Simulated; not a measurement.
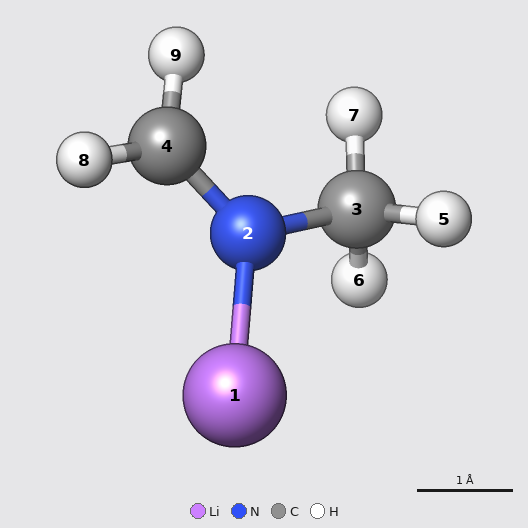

Orthographic view with a scale bar. State: charge +1, singlet. The geometry was computed by an optimisation with PBE0-D4/def2-TZVP. No frequency run is at hand to confirm it as a minimum.

Give an XYZ file in the frame of the picture: x to the right, y up, z towards the viewer, origin at the mean of the atomic positions.

```xyz
9
C2H5LiN
Li  -0.37  -2.05   1.18
N   -0.23  -0.34   0.30
C    0.92  -0.08  -0.56
C   -1.08   0.59   0.43
H    1.84  -0.19   0.02
H    0.95  -0.83  -1.36
H    0.90   0.91  -1.00
H   -1.96   0.44   1.06
H   -0.98   1.55  -0.07
```

Run time: the PBE0-D4/def2-TZVP run behind this (9 atoms in its input) took 16 s (wall time) on 2 threads of Arm Neoverse V1. The host was shared, and the program was a development build.
